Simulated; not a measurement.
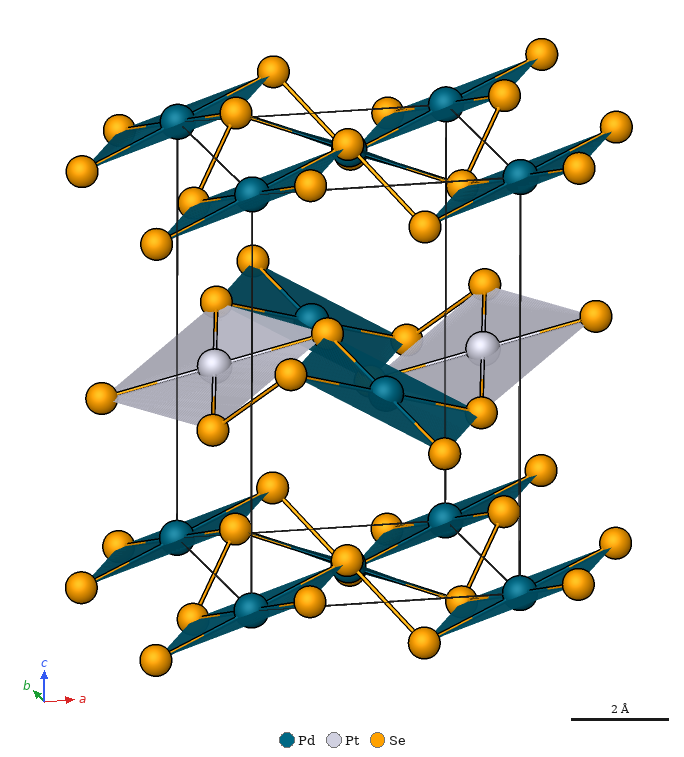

A polyhedral rendering, viewed slightly off an axis. The wireframe shows the conventional unit cell. Some neighbours outside the box are added.

Pd$_{3}$PtSe$_{8}$, space group P-1 (No. 2), a = 5.765 Å, b = 5.924 Å, c = 8.959 Å, α = 90.36°, β = 90.36°, γ = 90.02°. Origin of the cell: a structure type filled with these elements by a generator (whether the compound takes this form wasn't checked). Earlier steps of the study, as a rule a relaxation of our own, may have changed the cell and positions, so they can lie some per cent off the listed ones. An electronic-structure calculation with the program was run on it.

This one geometry was computed with an electronic-structure code (DFT, plane waves, PAW) at three levels of theory: LDA, PBE and r2SCAN.

**Which level gives the highest pressure at this volume, and what does that say about its equilibrium volume?**

Highest: PBE (0.0 GPa), which points to the largest equilibrium volume. Lowest, with the smallest volume: LDA (-5.4 GPa). Levels within 0.5 GPa of each other can't be told apart.

**How does the band gap change with the level of theory?**

LDA: a gap of 0.71 eV, indirect; PBE: a gap of 0.78 eV, indirect; r2SCAN: a gap of 0.92 eV, indirect.

**Collect the results in a table.**

| level | cutoff (eV) | k-mesh of the run's cell | gap (eV) | pressure (GPa) |
| --- | --- | --- | --- | --- |
| LDA | 420 | 6×6×4 | 0.71 | -5.4 |
| PBE | 420 | 6×6×4 | 0.78 | 0.0 |
| r2SCAN | 500 | 6×6×4 | 0.92 | -2.0 |

Gaps are taken on the k-mesh, the band path or extra points of each run.

Wall times with 12 atoms in the input: PBE single point, 98 s; LDA single point, 1.7 min; r2SCAN single point, 2.7 min. They ran on 4 threads of Intel Xeon 6975P-C (Granite Rapids). Launch command: `dft run input.yaml --threads 4 --pin off --max-ram 8192MiB --backend cpu --events-out ev --progress --plain --runs-dir out`. The times give a sense of scale, and aren't a controlled comparison. The hosts were shared with other jobs. The program was a development build.
